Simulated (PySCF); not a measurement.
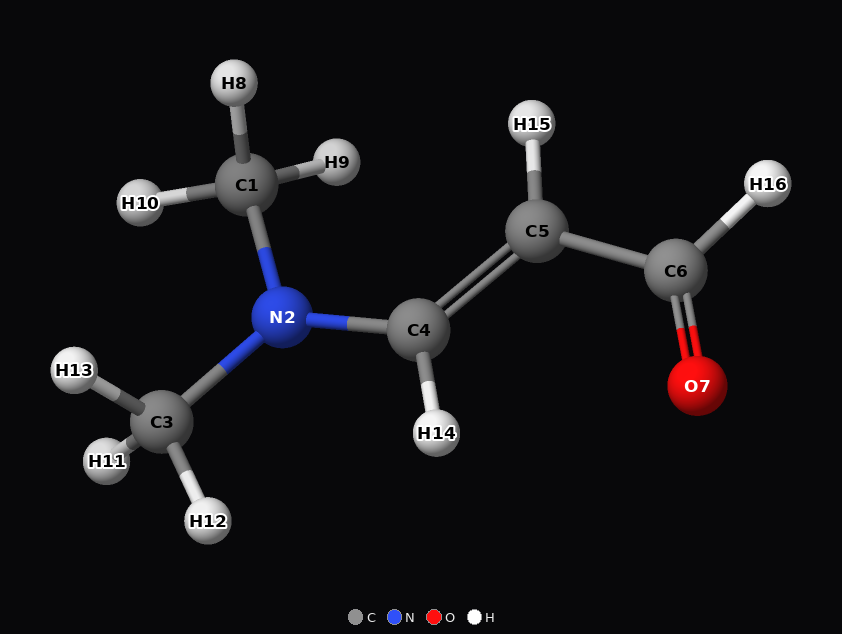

Computed geometry: PBE0-D3(BJ)/def2-SVP optimisation. No frequency run is at hand to confirm it as a minimum. Method: TDDFT PBE0/def2-SVPD, vertical, gas phase, core orbitals frozen in the response (PySCF 2.14.0), and the same with a continuum solvent (IEF-PCM, Bondi radii x 1.2, gas-phase geometry).

How do dipole (D), HOMO–LUMO gap (eV), lowest singlet (eV) change in chloroform (ε = 4.7), acetone (ε = 20.5)?

```json
{"medium": "gas phase", "dipole (D)": "5.84", "HOMO–LUMO gap (eV)": "5.26", "lowest singlet (eV)": "3.91"}
{"medium": "chloroform", "dipole (D)": "7.34", "HOMO–LUMO gap (eV)": "5.15", "lowest singlet (eV)": "4.13"}
{"medium": "acetone", "dipole (D)": "7.83", "HOMO–LUMO gap (eV)": "5.11", "lowest singlet (eV)": "4.20"}
```

Run times: 3 timed runs behind this (TDDFT PBE0/def2-SVPD; inputs of 16 atoms) needed 74 to 87 s of wall time each, on one thread (processor not recorded).
